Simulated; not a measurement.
# Energy of TaO₂ along a strain of the cell

System: TaO₂ (slab, 3 atoms in the cell).
Method: DFT PBE+D3(BJ), scalar-relativistic, plane waves, PAW, PAW set soft_1, no spin polarisation.

The 7 runs differ only in the geometry, by a strain of the cell at fixed fractional positions. Against run 4, the strain is εxx = η and εyy = η.

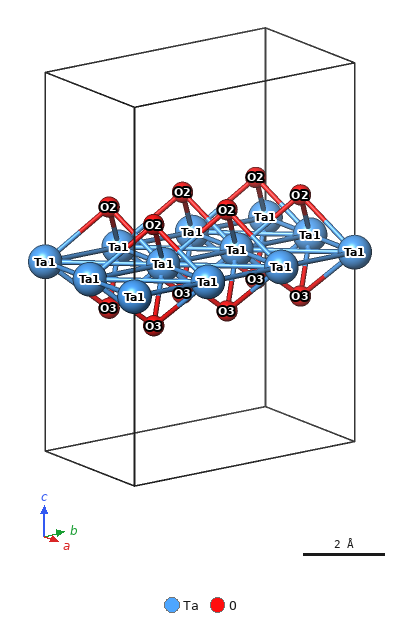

Figure 1. The structure of run 4 (ball-and-stick view of the 2 × 3 repeat of the cell, with the vacuum cut short, seen slightly off an axis; atoms are numbered from 1 in the order of the input). An atom can appear more than once, as a periodic image.

**Input of run 4**
```yaml
crystal:
  lattice:
    - [2.966, 0.0, 0.0]
    - [-1.483, 2.5686313476, 0.0]
    - [0.0, 0.0, 32.0]
  atoms:
    - { symbol: Ta, position: [0.0, 0.0, 0.5] }
    - { symbol: O, position: [0.3333333333, 0.6666666667, 0.53984375] }
    - { symbol: O, position: [0.3333333333, 0.6666666667, 0.46015625] }
  periodic: [true, true, false]
basis:
  ecutwfc: 420
kpoints:
  mp_grid: { grid: [18, 18, 1] }
hamiltonian:
  xc: pbe
  pseudopotentials: { kind: paw, paw: { folder: soft_1 } }
  dispersion: d3bj
scf:
  occupations: { method: gaussian, width: 0.1 }
output:
  forces: true
  stress: true
  eigenvalues: true
```

Command:
```bash
dft run input.yaml --threads 1 --pin off --max-ram 3072MiB --backend cpu --events-out ev --progress --plain --runs-dir out
```

Lattice vectors (Å) and fractional positions of run 4:
```
   2.966000    0.000000    0.000000
  -1.483000    2.568631    0.000000
   0.000000    0.000000   32.000000
Ta  0.000000  0.000000  0.500000
O   0.333333  0.666667  0.539844
O   0.333333  0.666667  0.460156
```

Run 3 differs from it as follows:
```diff
-    - [2.966, 0.0, 0.0]
-    - [-1.483, 2.5686313476, 0.0]
+    - [2.906, 0.0, 0.0]
+    - [-1.453, 2.5166698234, 0.0]
```

**Results, with one run withheld**

| run | strain parameter η (%) | free energy per atom, from the lowest run given (meV) |
| --- | --- | --- |
| 1 | −6.0013 | 126.89 |
| 2 | −4.0121 | 37.97 |
| 3 | −2.0229 | ? |
| 4 | 0.0000 | 0.00 |
| 5 | 1.9892 | 38.78 |
| 6 | 3.9784 | 108.53 |
| 7 | 6.0013 | 206.51 |

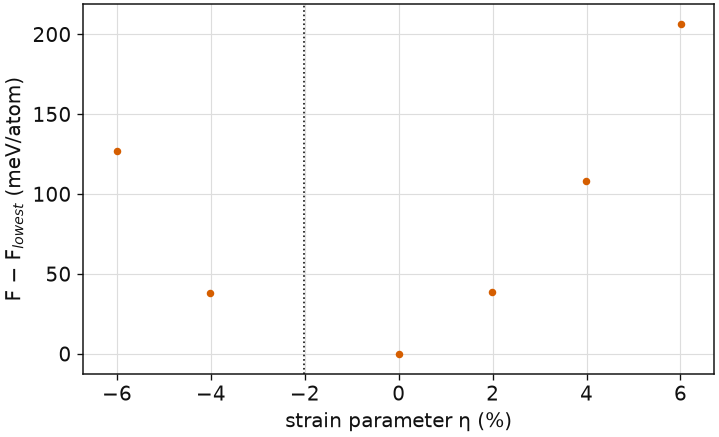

Figure 2. Free energy per atom of the runs given; the dotted line marks run 3.

Estimate the energy of run 3 from the others.

A cubic polynomial in the coordinate, fitted to the 6 runs given, misses them by at most 0.34 meV per atom. With x = η − 0.3259, it reads F = 3.7276 + 13.852 x + 4.5182 x² − 0.11763 x³ (meV per atom). At run 3 it gives −2.36 meV per atom, and the run itself gives −2.31. The fit has its minimum at η = −1.1248 %.

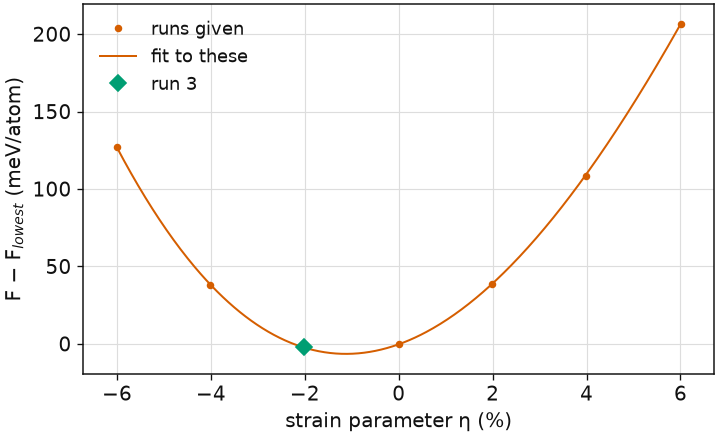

Figure 3. The fit and the withheld run.

**Output, shortened to warnings, some set-up lines, iterations and results (run 3)**
```
Basis set: ecut = 420 eV, 4547 PW (Γ), exchange–correlation on 40×40×432 points (8 copies of the dense FFT grid, shifted against one another)
Symmetry: 12 space group operations
k-points: 37 of 324 (time reversal used)
Initial density: superposition of atomic densities (neutral atoms: chi_scale 0, normalization atom)
[...]
SCF iter   1: F=—  HF=-11073.039821 eV  |F-HF|=—  |Δ(HF+E_count)|=         —  Δρ=6.66e-2  dr2=1.20e1  ethr=3.10e-3  ⟨swp⟩=12.3  Hψ=5280  notcnv=0
SCF iter   2: F=—  HF=-11070.465359 eV  |F-HF|=—  |Δ(HF+E_count)|=    2.57e0  Δρ=2.46e-2  dr2=1.81e0  ethr=3.10e-3  ⟨swp⟩=4.5  Hψ=2235  notcnv=0  defer=5
SCF iter   3: F=—  HF=-11070.407765 eV  |F-HF|=—  |Δ(HF+E_count)|=   5.76e-2  Δρ=1.50e-2  dr2=6.20e-1  ethr=3.10e-3  ⟨swp⟩=3.8  Hψ=1666  notcnv=0  defer=5
SCF iter   4: F=—  HF=-11070.306425 eV  |F-HF|=—  |Δ(HF+E_count)|=   1.01e-1  Δρ=3.07e-3  dr2=1.88e-2  ethr=2.48e-3  ⟨swp⟩=3.4  Hψ=1317  notcnv=0  defer=6
SCF iter   5: F=—  HF=-11070.310758 eV  |F-HF|=—  |Δ(HF+E_count)|=   4.33e-3  Δρ=1.62e-3  dr2=3.43e-3  ethr=7.53e-5  ⟨swp⟩=3.9  Hψ=1784  notcnv=0  defer=6
SCF iter   6: F=—  HF=-11070.313928 eV  |F-HF|=—  |Δ(HF+E_count)|=   3.17e-3  Δρ=7.03e-4  dr2=4.59e-4  ethr=1.37e-5  ⟨swp⟩=3.1  Hψ=1168  notcnv=0  defer=6
SCF iter   7: F=—  HF=-11070.315161 eV  |F-HF|=—  |Δ(HF+E_count)|=   1.23e-3  Δρ=1.49e-4  dr2=4.87e-5  ethr=1.83e-6  ⟨swp⟩=3.9  Hψ=1492  notcnv=0  defer=6
SCF iter   8: F=—  HF=-11070.315308 eV  |F-HF|=—  |Δ(HF+E_count)|=   1.47e-4  Δρ=3.01e-5  dr2=8.10e-7  ethr=1.95e-7  ⟨swp⟩=3.3  Hψ=1261  notcnv=0  defer=6
SCF iter   9: F=—  HF=-11070.315314 eV  |F-HF|=—  |Δ(HF+E_count)|=   6.07e-6  Δρ=8.80e-6  dr2=1.27e-7  ethr=4.00e-10  ⟨swp⟩=17.1  Hψ=5492  notcnv=0
SCF iter  10: F=-11070.315314 eV  HF=-11070.315314 eV  |F-HF|=1.66e-7  |Δ(HF+E_count)|=   4.77e-7  Δρ=1.77e-6  dr2=2.30e-9  ethr=4.00e-10  ⟨swp⟩=7.2  Hψ=2828  notcnv=0
SCF 1 converged in 10 iterations: F = -11070.315314 eV  dr2 = 2.30e-9
SCF converged after 10 iterations
Free energy (F): -11070.315314 eV
Harris-Foulkes:  -11070.315314 eV  (|F-HF|=1.66e-7)
Internal energy: -11070.299151 eV  (E = F + TS)
E sigma→0 (E₀):  -11070.307232 eV
Entropy (-TS):   -0.016164 eV (-5.388 meV/atom)
Fermi energy:    -7.296052 eV
--- Per-component energies (eV) ---
  E_band       = -649.240385
  E_kinetic    = 726.236273
  E_local      = -54188.799508  (includes V_loc(G=0)·N_el)
  E_nonlocal   = 93.825811
  E_hartree    = 26661.434021
  E_xc         = -463.533868
  E_vxc        = -415.115137  (∫ρ·V_xc dr)
  E_paw        = -8629.034222  (= ΣΔE_a)
  E_vpaw       = -188.256849  (= ΣTr[D̂ρ^β])
  E_aug_tail   = 0.001548  (compensation charges beyond the density's cutoff)
  E_ewald      = 24730.010277
  E_disp       = -0.439482  (pairwise vdW)
  E_smearing   = -0.016164  (= −TS)
  E_closure    = 0.000000  (closes the sum)
  Σ components = -11070.315314   (vs F -11070.315314, Δ=0.00e0)
--- Forces (eV/Å), atoms counted from 1 ---
  atom   1  Ta     0.00000000    -0.00000000     0.00000000
  atom   2  O      0.00000000    -0.00000000    -1.80405859
  atom   3  O      0.00000000    -0.00000000     1.80405859
  max |Σ_I F_I| component: 2.22e-16 eV/Å
--- 2D stress c σ (N/m, compression-positive) ---
        2.933555       0.000000       0.000000
        0.000000       2.933555       0.000000
        0.000000       0.000000       0.000000
  P = ½ c Tr σ = 2.9336 N/m
```

Notes: Spin–orbit coupling is left out, which matters for Ta. The cell holds an odd number of electrons but the run has no spin polarisation, so a band is left half filled.

Time and hardware: 7 timed runs behind this (PBE+D3(BJ) single point; inputs of 3 atoms) took 12 to 14 s of wall time each (median 14 s), on one thread of Arm Neoverse V2. The hosts were shared, and the program was a development build.
